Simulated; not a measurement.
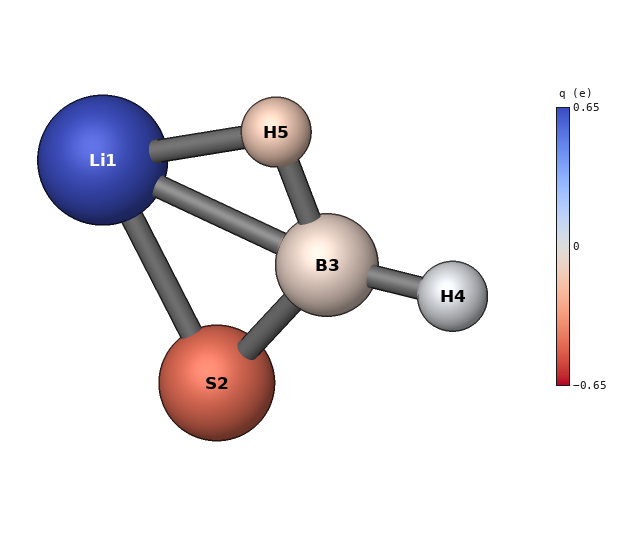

Atoms are coloured by their Mulliken charges. The geometry was computed by an optimisation with PBE0-D4/def2-TZVP. No frequency run is at hand to confirm it as a minimum. Properties computed with RKS PBE0-D4/def2-TZVP.

List the Mulliken charges.

```tsv
atom	value (e)
Li1	0.64
S2	−0.46
B3	−0.07
H4	0.02
H5	−0.13
```

Mulliken values depend strongly on the basis set and can even reverse the polarity of a bond.

Cost: the PBE0-D4/def2-TZVP relaxation behind this (5 atoms in its input) took 11 s of wall time on 2 threads of Arm Neoverse V2. The host was shared, and the program was a development build.
